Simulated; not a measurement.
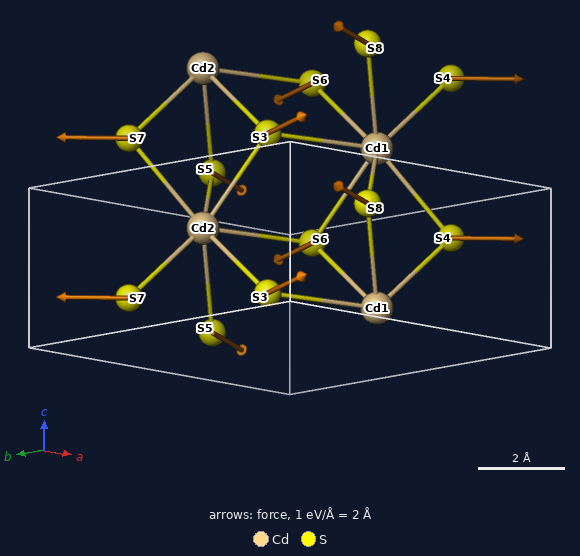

Starting geometry of crystalline CdS$_{3}$ (a generated structure, set up in P6_3/m) (coarse preliminary run) with the computed forces as orange arrows. The picture is a ball-and-stick view of the cell of the calculation, repeated 1 × 1 × 2 with one cell outlined, seen from a free direction.

The calculation used DFT PBE, scalar-relativistic, plane waves, PAW.

Input
```yaml
crystal:
  lattice:
    - [7.05058229, 0.0, 0.0]
    - [-3.52529114, 6.10598337, 0.0]
    - [0.0, 0.0, 3.92920901]
  atoms:
    - { symbol: Cd, position: [0.66666667, 0.33333333, 0.25] }
    - { symbol: Cd, position: [0.33333333, 0.66666667, 0.75] }
    - { symbol: S, position: [0.29710001, 0.3829, 0.25] }
    - { symbol: S, position: [0.91420001, 0.29710001, 0.75] }
    - { symbol: S, position: [0.6171, 0.91420001, 0.25] }
    - { symbol: S, position: [0.70289999, 0.6171, 0.75] }
    - { symbol: S, position: [0.08579999, 0.70289999, 0.25] }
    - { symbol: S, position: [0.3829, 0.08579999, 0.75] }
basis:
  ecutwfc: 420
kpoints:
  mp_grid: { grid: [3, 3, 4] }
hamiltonian:
  xc: pbe
scf:
  occupations: { method: gaussian, width: 0.1 }
  lower_state_search: "off"
output:
  forces: true
  stress: true
  eigenvalues: true
relax:
  adjacent_minimum: "off"
  f_tol: 0.04
  max_steps: 70
  cell: { stress_tol: 0.4 }
```

Command:
```bash
dft run input.yaml --threads 1 --pin off --max-ram 2560MiB --backend cpu --events-out ev --progress --plain --runs-dir out
```

What follows when this structure is relaxed?

Answer. It isn't relaxed: the largest force vector, on S atoms, is 0.86 eV/Å. The final displacements follow the starting forces only in part (cosine between the two patterns 0.41). The largest moves relative to the cell, 0.84 Å, are those of S3, S4, S5, S6, S7 and S8. S8 goes along [−1 1 0]. Cd stays in place. The volume changes by −7.9 %, with a = b 7.051 → 7.125 Å (+1.1 %), c 3.929 → 3.544 Å (−9.8 %). Near-neighbour distances that change, for instance: Cd1–S3 2.797 → 3.558 Å, S3–S4 3.143 → 2.662 Å, Cd1–S4 2.723 → 2.768 Å. Bond angles that change, for instance: S4–Cd1–S4 92.3° → 79.6°, Cd1–S4–Cd1 92.3° → 79.6°, S4–Cd1–S6 73.7° → 83.4°. The space group (tolerance 0.01 Å) goes from P6_3/m (No. 176) to P6_3/mmc (No. 194). After 9 accepted moves (10 points after the start) the energy has fallen by 2.138 eV per cell of the calculation. Largest force component: 0.86 eV/Å at the start, 0.0088 eV/Å at the end. Pressure: 0.02 GPa at the start and −0.04 GPa at the end. The SCF was repeated once at an unchanged geometry on a basis and grid sized afresh for the cell, which shifted the energy by 1.7 meV per cell of the calculation at most.

Limits of the set-up: the k-point mesh may be coarse for a cell with partly filled bands.

Cost: the PBE cell relaxation behind this (8 atoms in its input) needed 1.8 min on one thread of Arm Neoverse N1, with a peak memory of 0.41 GiB. The host was shared, and the program was a development build.
